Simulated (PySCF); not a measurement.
# Excited-state calculation, with input and output: C4H8Se

System: C4H8Se, SMILES C=CC[Se]C.
Method: TDA mPW1PW91/aug-cc-pVDZ, vertical, gas phase, core orbitals frozen in the response (PySCF 2.14.0).

The geometry comes from this level: GFN2-xTB. It belongs to a series of runs on one base structure; here: mPW1PW91/aug-cc-pVDZ; 1 states, TDA; grid level 4; conv 1e-06.

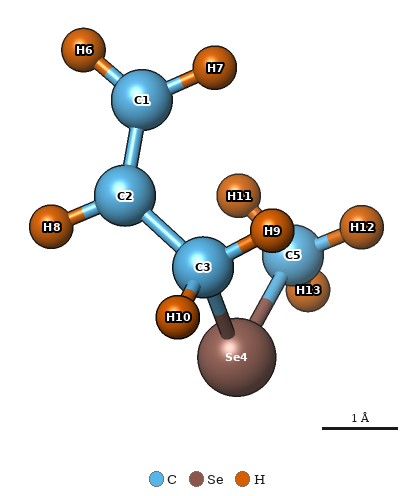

*The structure (ball-and-stick view, seen at a tilt; atoms are numbered from 1 in the order of the input).*

## The input
```
{"job": {"kind": "uv", "xc": "mPW1PW91", "basis": "aug-cc-pVDZ", "nstates": 1, "ntriplets": 5, "tda": true, "grid": 4, "scf": {"conv": 1e-06}}, "charge": 0, "multiplicity": 1}
C      1.486179     1.077740     0.117092
C      1.308745    -0.219460     0.305596
C      0.529120    -1.085230    -0.605681
Se    -1.216271    -1.568880     0.223536
C     -1.967579     0.230635     0.251876
H      2.045886     1.682721     0.809607
H      1.095660     1.581467    -0.752742
H      1.706946    -0.706315     1.186059
H      0.300584    -0.595484    -1.553302
H      1.022090    -2.041162    -0.785663
H     -1.266369     0.892010     0.755683
H     -2.144237     0.564534    -0.767925
H     -2.905143     0.187910     0.798135
```

The first line tells a small driver script what to run in PySCF; the rest is the geometry in Å.

Machine: 1 CPU thread, shared host.

Launched with:
```bash
OMP_NUM_THREADS=1 python <driver script> task.json out
```

## Output
```
final grid: 270288 points
cycle   1  E = -2558.8750745819  dE = -5.190e-01  |g| = 3.058e-01  |ddm| = 9.121e+00
cycle   2  E = -2558.8763544271  dE = -1.280e-03  |g| = 3.092e-01  |ddm| = 1.881e+00
cycle   3  E = -2558.9022216048  dE = -2.587e-02  |g| = 4.391e-02  |ddm| = 7.962e-01
cycle   4  E = -2558.9027876975  dE = -5.661e-04  |g| = 1.826e-02  |ddm| = 1.375e-01
cycle   5  E = -2558.9028845907  dE = -9.689e-05  |g| = 4.569e-03  |ddm| = 5.096e-02
cycle   6  E = -2558.9028892185  dE = -4.628e-06  |g| = 1.961e-03  |ddm| = 1.178e-02
cycle   7  E = -2558.9028901505  dE = -9.320e-07  |g| = 5.087e-04  |ddm| = 4.172e-03
converged SCF energy = -2558.9028901505

Static polarisability (au): isotropic 81.362, principal 65.574 79.520 98.990

Singlet excitations
state   eV       nm        f      main configurations
  1   4.4878    276.3   0.01538   H->L 0.84, H->L+2 0.09

Triplet excitations (Tamm-Dancoff, eV): 3.9432 4.2993 4.6203 5.0188 5.4567
```

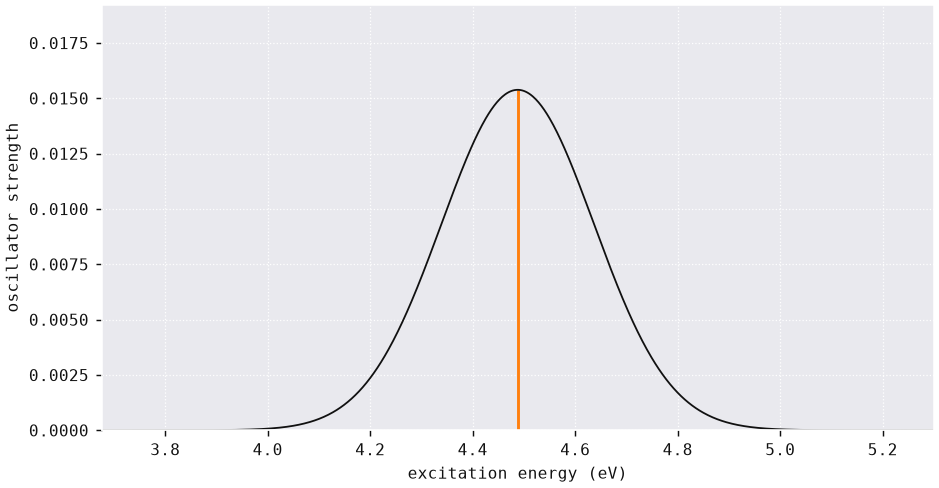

*Computed excitations as sticks (degenerate states added up, dark ones marked on the axis), with a Gaussian envelope of 0.35 eV full width at half maximum, scaled to the tallest.*

Of the 1 states the lowest lies at 4.49 eV (f = 0.015); the strongest line is at 4.49 eV, or 276 nm (f = 0.015).

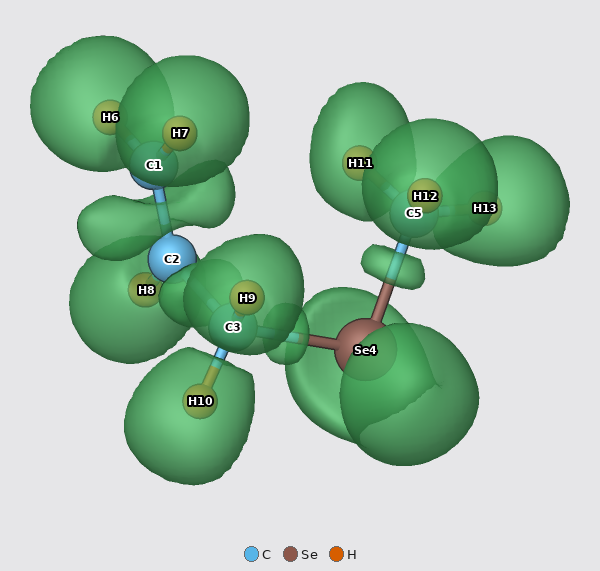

*Isosurface of the electron localisation function at 0.75 (green), seen at a tilt. Only the valence region is drawn (cores and ρ < 0.01 e/Å³ removed).*

Profiles from the grid: C–C (1.32 Å): the ELF peaks at about 0.95 between the atoms; a double or triple bond. C–Se (1.95 Å): the ELF peaks at about 0.90 between the atoms, which marks a covalent bond.

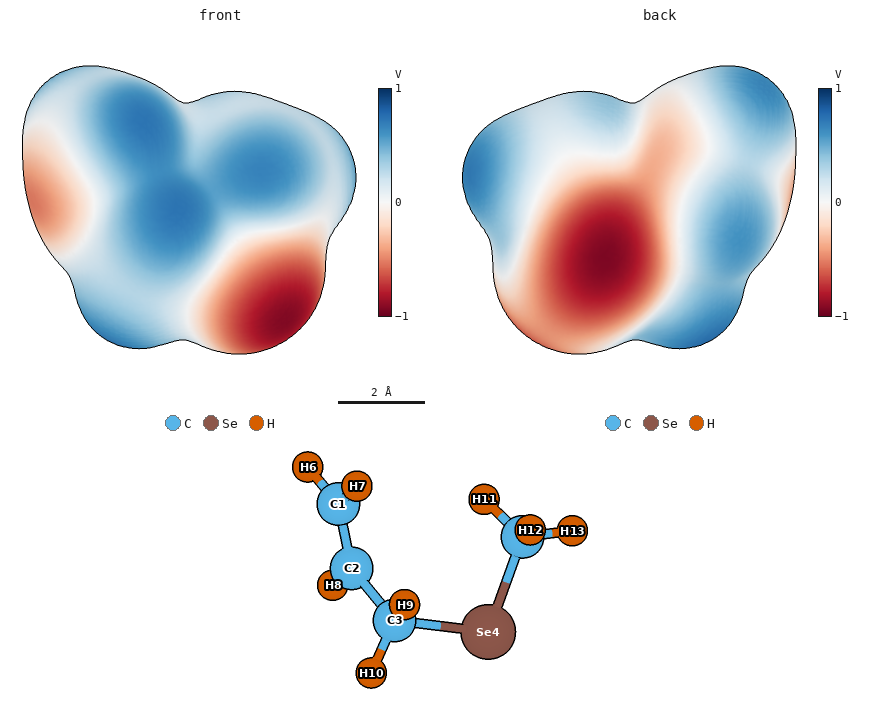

*The electrostatic potential painted on the density surface at 0.001 e/bohr³, seen at a tilt and from behind; the colour scale runs from red (negative) to blue (positive). The bare structure is drawn below in the same view.*

Its dipole moment is 1.37 D.

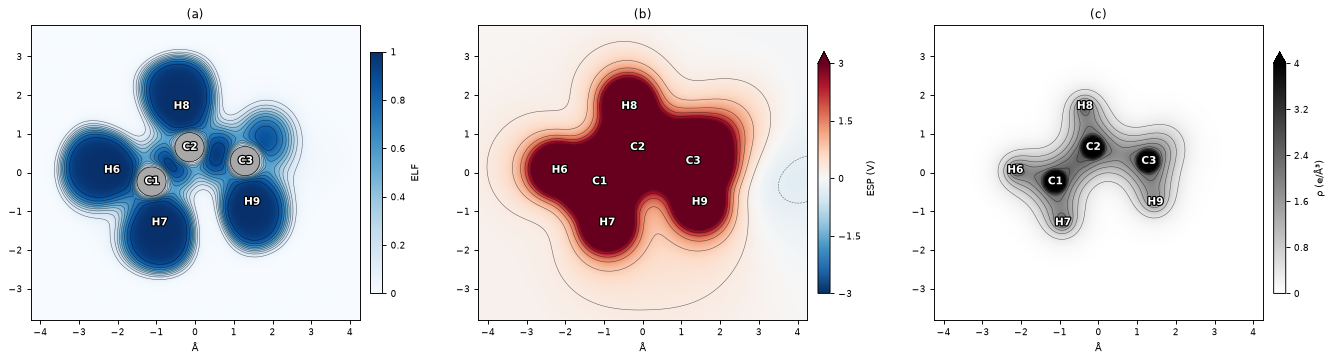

*(a) ELF; (b) electrostatic potential; (c) total electron density on the plane of atoms C2, C1 and H6. Grey discs, where drawn, cover atomic cores.*

C–C (1.48 Å): ρ is about 1.8 e/Å³ halfway; the ELF peaks at about 0.95 between the atoms (a shared electron pair).

## Results in brief

```tsv
quantity	value
outcome	converged
total energy	−2558.902890 hartree
HOMO	−6.12 eV
LUMO	−0.36 eV
dipole moment	1.37 D
mean polarisability	81.36 a.u.
lowest singlet excitation	4.49 eV
wall time	42 s
peak memory	0.86 GiB
```

## Remarks

Settings chosen away from the usual ones: mPW1PW91/aug-cc-pVDZ; 1 states, TDA; grid level 4; conv 1e-06. Spin–orbit coupling is left out, which matters for the heavy atoms.

Hardware used: one thread of Intel Xeon Platinum 8488C. The machine was shared with other jobs.
